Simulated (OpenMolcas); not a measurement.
# Single-point calculation of NH₃ (part 1 of 2)

The run: single-point calculation of NH₃, multiplicity 3. Method and program: MC-PDFT (ftrevPBE)/ANO-RCC-VDZP, DKH2 (OpenMolcas 26.06).

The geometry is that of the parent species in another charge or spin state. The geometry comes from this level: PBE0-D4/def2-TZVP.

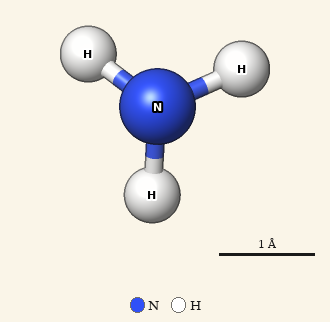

The structure as given in the input (ball-and-stick view, seen on its broad side).

The input:
```
* H3N MC-PDFT
>>> EXPORT MOLCAS_PRINT=2
&GATEWAY
COORD
4
angstrom
N       -0.069910       0.249470       0.110930
H        0.490470      -0.301820       0.749180
H       -0.887480      -0.301940      -0.118910
H        0.466920       0.354280      -0.741200
BASIS=ANO-RCC-VDZP
GROUP=NoSym
&SEWARD
&RASSCF
FILEORB=$CurrDir/step2.RasOrb
SPIN=3
NACTEL=2 0 0
INACTIVE=4
RAS2=2
ORBLISTING=Few
ORBAPPEAR=Compact
&MCPDFT
KSDFT=FT:revPBE
```

Launch command:
```bash
export MOLCAS_MEM=1860
pymolcas step4.inp > step4.log
```

Log:
```
--- Start Module: gateway ---

                                              &GATEWAY

                       available to each process: 1.9 GB of memory, 1 thread

++    Symmetry information:
      ---------------------

                    Character Table for C1

                             E
                    a        1  x, y, xy, Rz, z, xz, Ry, yz, Rx, I
--

++    Basis set information:
      ----------------------

      Basis set label: N.ANO-RCC...3S2P1D.

      Electronic valence basis set:
      ------------------
      Associated Effective Charge   7.000000 au
      Associated Actual Charge      7.000000 au
      Nuclear Model: Point charge

      Shell  nPrim  nBasis  Cartesian Spherical Contaminant
         s      14       3        X
         p       9       2        X
         d       4       1                 X

      Basis set label: H.ANO-RCC...2S1P.

      Electronic valence basis set:
      ------------------
      Associated Effective Charge   1.000000 au
      Associated Actual Charge      1.000000 au
      Nuclear Model: Point charge

      Shell  nPrim  nBasis  Cartesian Spherical Contaminant
         s       8       2        X
         p       4       1        X
--

++    Molecular structure info:
      -------------------------

                    ************************************************
                    **** Cartesian Coordinates / bohr, angstrom ****
                    ************************************************

     Center  Label                x              y              z                     x              y              z
        1      N1              -0.132111       0.471430       0.209627             -0.069910       0.249470       0.110930
        2      H2               0.926854      -0.570357       1.415745              0.490470      -0.301820       0.749180
        3      H3              -1.677094      -0.570584      -0.224707             -0.887480      -0.301940      -0.118910
        4      H4               0.882351       0.669492      -1.400665              0.466920       0.354280      -0.741200

                    ***************************************
                    *    InterNuclear Distances / bohr    *
                    ***************************************

               1 N1            2 H2            3 H3            4 H4
    1 N1       0.000000
    2 H2       1.913491        0.000000
    3 H3       1.913482        3.077601        0.000000
    4 H4       1.913479        3.077559        3.077568        0.000000

                    *******************************************
                    *    InterNuclear Distances / angstrom    *
                    *******************************************

               1 N1            2 H2            3 H3            4 H4
    1 N1       0.000000
    2 H2       1.012576        0.000000
    3 H3       1.012571        1.628596        0.000000
    4 H4       1.012570        1.628574        1.628579        0.000000

                    **************************************
                    *    Valence Bond Angles / degree    *
                    **************************************
                          Atom centers                 Phi
                      2 H2       1 N1       3 H3       107.06
                      2 H2       1 N1       4 H4       107.06
                      3 H3       1 N1       4 H4       107.06
--

            Nuclear Potential Energy             11.94953901 au

--- Stop Module: gateway /rc=_RC_ALL_IS_WELL_ ---

--- Start Module: seward ---

                                              &SEWARD

                       available to each process: 1.9 GB of memory, 1 thread

               SEWARD will generate:
                  Multipole Moment integrals up to order  2
                  Kinetic Energy integrals
                  Nuclear Attraction integrals (point charge)
                  One-Electron Hamiltonian integrals
                  Velocity integrals
                  Relativistic Douglas-Kroll-Hess integrals:
                    - Parametrization         : EXP
                    - DKH order of Hamiltonian: 2
                    - DKH order of Properties : 0
                         - multipole moment operators
                         - electric potential operators
                         - contact operators
                  Orbital angular momentum around ( -0.1008   0.3598   0.1600 )
                  Velocity quadrupole around ( -0.1008   0.3598   0.1600 )
                  Atomic mean-field integrals
                  Two-Electron Repulsion integrals

                   Integrals are discarded if absolute value <: 1.00E-14
                   Integral cutoff threshold is set to       <: 1.00E-16

            Nuclear Potential Energy             11.94953901 au

      Basis set specifications :
      Symmetry species         a
      Basis functions           29

--- Stop Module: seward /rc=_RC_ALL_IS_WELL_ ---

--- Start Module: rasscf ---

                                              &RASSCF

                       available to each process: 1.9 GB of memory, 1 thread

      Header of the ONEINT file:
      --------------------------

      OrdInt status: non-squared

      Cartesian coordinates in angstrom:
      -----------------------------------------------------
      No.  Label        X            Y            Z
      -----------------------------------------------------
       1   N1        -0.06991000   0.24947000   0.11093000
       2   H2         0.49047000  -0.30182000   0.74918000
       3   H3        -0.88748000  -0.30194000  -0.11891000
       4   H4         0.46692000   0.35428000  -0.74120000
      -----------------------------------------------------
      Nuclear repulsion energy =   11.94953901

++    Wave function specifications:
      -----------------------------

      Number of closed shell electrons           8
      Number of electrons in active shells       2
      Max number of holes in RAS1 space          0
      Max nr of electrons in RAS3 space          0
      Number of inactive orbitals                4
      Number of active orbitals                  2
      Number of secondary orbitals              23
      Spin quantum number                      1.0
      State symmetry                             1
--

++    Orbital specifications:
      -----------------------

      Symmetry species                           1
                                                 a
      Frozen orbitals                            0
      Inactive orbitals                          4
      Active orbitals                            2
      RAS1 orbitals                              0
      RAS2 orbitals                              2
      RAS3 orbitals                              0
      Secondary orbitals                        23
      Deleted orbitals                           0
      Number of basis functions                 29
--

++    CI expansion specifications:
      ----------------------------

      Number of CSFs                             1
      Number of determinants                     1
      Number of root(s) required                 1
      Root chosen for geometry opt.              1
      CI root used                               1

      highest root included in the CI            1
      max. size of the explicit Hamiltonian      1
--

++    Optimization specifications:
      ----------------------------

      RASSCF algorithm: Conventional
      Maximum number of macro iterations       200
      Maximum number of SX iterations          100
      Threshold for RASSCF energy            1.000E-08
      Threshold for max MO rotation          1.000E-01
      Threshold for max BLB element          1.000E-04
      Level shift parameter                  5.000E-01
      Make Quasi-Newton update
--

      The MO-coefficients are taken from the file:
      step2.RasOrb
      Title: RASSCF average (pseudo-natural) orbitals

      Total molecular charge    0.00

      ************************************************************************************************************************
      *                                            Wave function control section                                             *
      ************************************************************************************************************************

                                         RASSCF iterations: Energy and convergence statistics
                                         ----------------------------------------------------

          iter iter root      energy       change     param      element    value   shift minimum  type update hh:mm:ss
 Nr of preliminary CI iterations:   1
        1   1   14    1   -54.54899992    0.00E+00   1.92E-01*   3  27 1 -4.28E-01*  0.48   0.00    SX    NO    0:00:00
        2   1   13    1   -55.32304365   -7.74E-01* -1.90E-01*   3   7 1 -2.85E-01*  0.41   0.00    SX    NO    0:00:00
        3   1   13    1   -55.66426471   -3.41E-01* -1.04E-01*   3   7 1 -2.13E-01*  0.43   0.00    SX    NO    0:00:00
        4   1   12    1   -55.77695547   -1.13E-01*  7.77E-02    3   7 1 -1.37E-01*  0.42   0.00    SX    NO    0:00:00
        5   1   12    1   -55.82108155   -4.41E-02*  8.26E-02    3   7 1 -8.39E-02*  0.41   2.50    LS   YES    0:00:00
        6   1   12    1   -55.84938769   -2.83E-02*  1.55E-01*   3   5 1 -5.34E-02*  0.39   2.04    QN   YES    0:00:00
        7   1   12    1   -55.87698469   -2.76E-02*  3.63E-01*   3   5 1 -7.26E-02*  0.33   2.50    QN   YES    0:00:00
        8   1   13    1   -55.93541973   -5.84E-02*  2.98E-01*   3   5 1 -8.81E-02*  0.27   1.78    QN   YES    0:00:00
        9   1   13    1   -55.96494855   -2.95E-02* -9.96E-02    3   7 1  1.01E-01*  0.28   1.19    QN   YES    0:00:00
       10   1   13    1   -55.98565585   -2.07E-02*  1.29E-01*   3   7 1  1.11E-01*  0.28   2.50    QN   YES    0:00:00
       11   1   13    1   -56.02672022   -4.11E-02* -7.31E-02    3   7 1  8.95E-02*  0.27   1.46    QN   YES    0:00:00
       12   1   12    1   -56.03936437   -1.26E-02*  2.04E-02    3   7 1  3.87E-02*  0.27   1.25    QN   YES    0:00:00
       13   1   12    1   -56.04296985   -3.61E-03*  1.81E-02    3   7 1  2.74E-02*  0.27   1.65    QN   YES    0:00:00
       14   1   11    1   -56.04471973   -1.75E-03* -2.29E-02    3   5 1 -5.61E-03*  0.27   1.33    QN   YES    0:00:00
       15   1   11    1   -56.04518672   -4.67E-04* -1.24E-02    2  12 1 -3.29E-03*  0.27   1.33    QN   YES    0:00:00
       16   1   11    1   -56.04533940   -1.53E-04*  9.48E-03    6   7 1  2.37E-03*  0.27   1.36    QN   YES    0:00:00
       17   1   10    1   -56.04539191   -5.25E-05*  9.26E-03    6   7 1  1.60E-03*  0.27   1.58    QN   YES    0:00:00
       18   1   10    1   -56.04541907   -2.72E-05*  6.96E-03    3   7 1 -8.29E-04*  0.27   1.59    QN   YES    0:00:00
       19   1    9    1   -56.04543123   -1.22E-05*  2.32E-03    3  12 1 -5.20E-04*  0.27   1.39    QN   YES    0:00:00
       20   1    8    1   -56.04543393   -2.69E-06*  1.66E-04    3  12 1 -2.46E-04*  0.27   1.24    QN   YES    0:00:00
       21   1    7    1   -56.04543419   -2.61E-07* -1.03E-04    3  12 1 -5.61E-05   0.27   1.17    QN   YES    0:00:00
       22   1    6    1   -56.04543420   -1.56E-08* -1.60E-05    2   5 1  1.23E-05   0.27   1.21    QN   YES    0:00:00
       23   1    6    1   -56.04543420   -1.57E-09  -1.26E-05    3  12 1  4.34E-06   0.27   1.31    QN   YES    0:00:00
      Convergence after 23 iterations
       24   1    6    1   -56.04543420   -2.70E-10  -1.26E-05    6   8 1  3.14E-06   0.27   1.31    QN   YES    0:00:00

      ************************************************************************************************************************
                                                      Wave function printout:
                       occupation of active orbitals, and spin coupling of open shells (u,d: Spin up or down)
      ************************************************************************************************************************

      Note: transformation to natural orbitals
      has been made, which may change the order of the CSFs.

      printout of CI-coefficients larger than  0.05 for root  1
      energy=     -56.045434
      conf/sym  11     Coeff  Weight
             1  uu   1.00000 1.00000

      Natural orbitals and occupation numbers for root  1
      sym 1:   1.000000   1.000000
```

Cost: the OpenMolcas run behind this (4 atoms in its input) took 1.8 s on one thread of Intel Xeon 6975P-C (Granite Rapids). The host was shared with other jobs.
